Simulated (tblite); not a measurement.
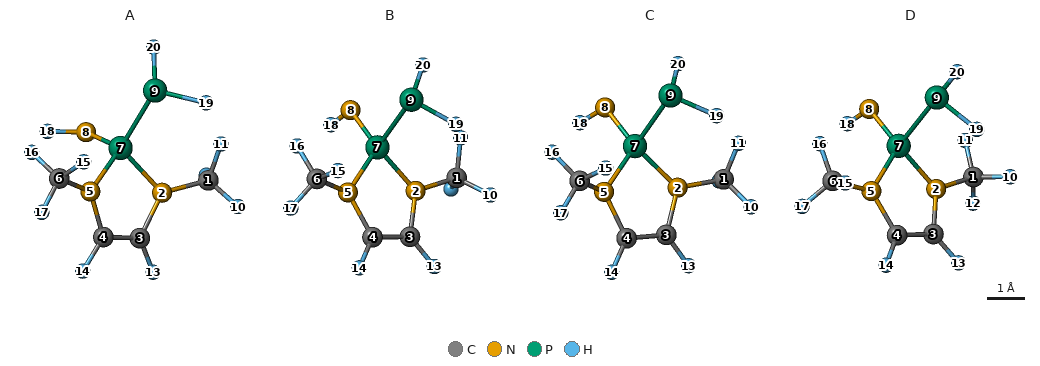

4 geometries from one relaxation of C$_{4}$H$_{11}$N$_{3}$P$_{2}$, in shuffled order. A ball-and-stick model, seen at a tilt.

These are results of GFN2-xTB geometry optimisation, gas phase in tblite, not measurements. 

Question: Put them in the order of the run, from the start to the converged end.

Answer: A, C, B, D. They are steps 0, 27, 62, 136, at +166.6 kJ/mol, +41.8 kJ/mol, +6.46 kJ/mol relative to the last. H11 moves most after the best rigid fit: 1.55 Å. By element the largest moves are H 1.55 Å, N 0.73 Å, C 0.58 Å, P 0.46 Å. Among the contacts that change: P9–H20 1.472 → 1.385 Å, P7–P9 2.118 → 2.199 Å, N5–P7 1.778 → 1.700 Å, N2–P7 1.769 → 1.706 Å. Among the angles between lasting bonds that change: P7–P9–H19 109.5° → 92.3°, P7–P9–H20 106.5° → 90.2°, H19–P9–H20 107.7° → 93.1°. Groups turn about P7–N8 by about 80°, N5–C6 by about 45°, C1–N2 by about 40°. After 136 geometry steps the energy has fallen by 166.6 kJ/mol. Cost: 1.3 s on 1 thread of Arm Neoverse V1, on a shared host.
